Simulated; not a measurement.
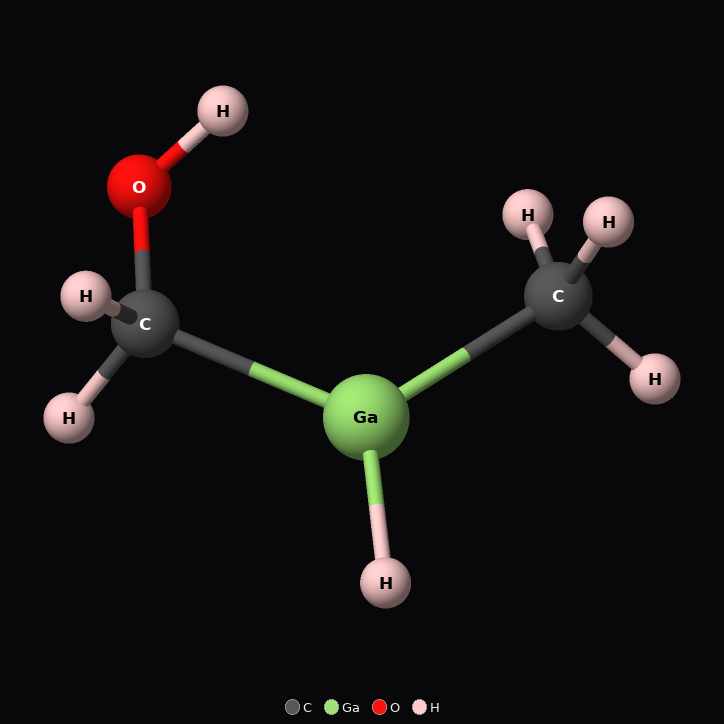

Harmonic vibrations computed with RKS PBE0-D4/def2-TZVP at a stationary point of the same level.

> How many imaginary frequencies does it have?

A minimum: no imaginary frequency, and the lowest mode lies at 48 cm⁻¹.

> List the wavenumbers.

27 modes: 48, 91, 106, 202, 279, 379, 512, 570, 587, 610, 726, 766, 1058, 1154, 1221, 1250, 1364, 1443, 1453, 1460, 1935, 2975, 3043, 3069, 3120, 3145, 3877 cm⁻¹.

Timing: the PBE0-D4/def2-TZVP vibrational analysis behind this (11 atoms in its input) took 3.7 min (wall time) on 4 threads of Arm Neoverse N1. The host was shared, and the program was a development build.
